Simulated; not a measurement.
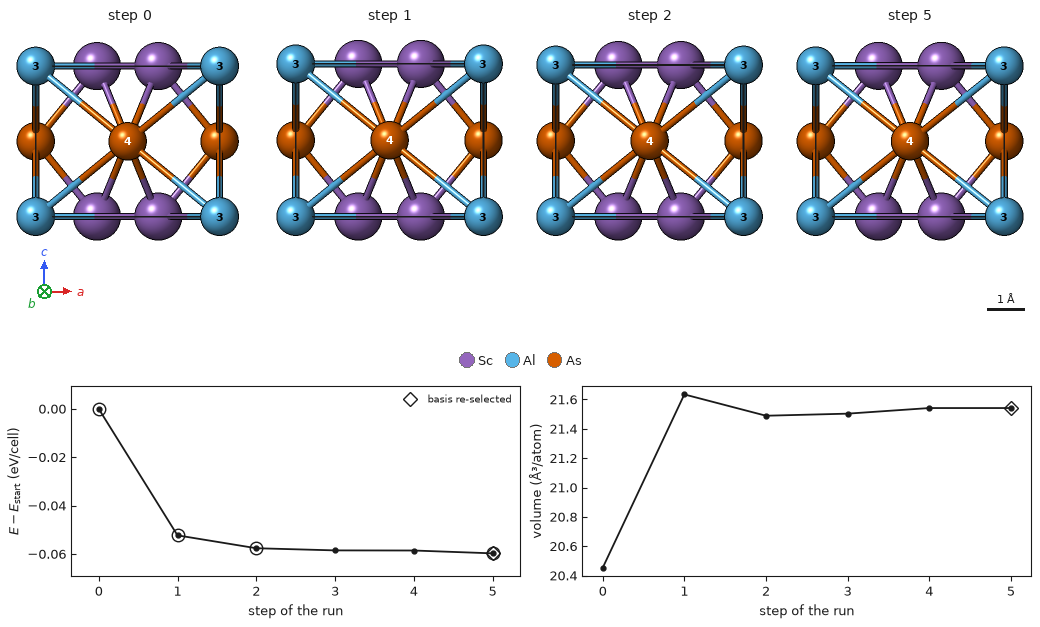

Frames of a relaxation of solid Sc2AlAs3 (a generated structure, set up in P6/mmm), marked on the history of the run. Style: ball-and-stick. Shown: the cell of the calculation, along the b axis.

Computed with DFT PBE, scalar-relativistic, plane waves, PAW. Set-up: plane-wave cutoff 420 eV; k-point mesh 6 × 6 × 10; occupations gaussian; smearing width 0.1 eV; no spin polarisation; cell and atoms relaxed; force threshold 0.01 eV/Å; at most 80 steps.

### What happens along the run?

No atom moves by more than 0.005 Å relative to the cell. The volume changes by +5.3 %, with a = b 5.847 → 5.996 Å (+2.5 %), c 4.145 → 4.151 Å (+0.2 %). Some distances before and after: Sc–Sc 3.376 → 3.462 Å, Al–Sc 3.376 → 3.462 Å, Al–As 3.584 → 3.646 Å, As–Sc 2.673 → 2.703 Å. The space group stays P6/mmm (No. 191). Over 4 accepted moves (5 points after the start) the energy falls by 59.7 meV per cell of the calculation. All forces vanish by symmetry, so only the cell relaxes. Pressure: 3.29 GPa at the start and 0.01 GPa at the end. The SCF was repeated once at an unchanged geometry on a basis and grid sized afresh for the cell, which shifted the energy by 1.2 meV per cell of the calculation at most. Energy changes below include the shifts from bases selected anew. From step 0 to 1: volume +5.8 %, energy −52.3 meV per cell of the calculation. From step 1 to 2: volume −0.7 %, energy −5.3 meV per cell of the calculation. From step 2 to 5: volume +0.2 %, energy −2.1 meV per cell of the calculation.

| step | E − E(0), meV/atom | pressure, GPa | volume, Å³/atom | note |
| --- | --- | --- | --- | --- |
| 0 | 0.00 | 3.29 | 20.453 |  |
| 1 | -8.71 | -0.71 | 21.635 |  |
| 2 | -9.60 | -0.07 | 21.489 |  |
| 3 | -9.75 | 0.07 | 21.504 |  |
| 4 | -9.76 | 0.00 | 21.542 |  |
| 5 | -9.95 | 0.01 | 21.542 | same geometry, new basis |

Cost: the PBE cell relaxation behind this (6 atoms in its input) needed 67 s of wall time on one thread of Intel Xeon Platinum 8488C (Sapphire Rapids), with a peak memory of 0.56 GiB. The command was `dft run input.yaml --threads 1 --pin off --max-ram 2560MiB --backend cpu --events-out ev --progress --plain --runs-dir out`. The host was shared, so the time is rough. The program was a development build.
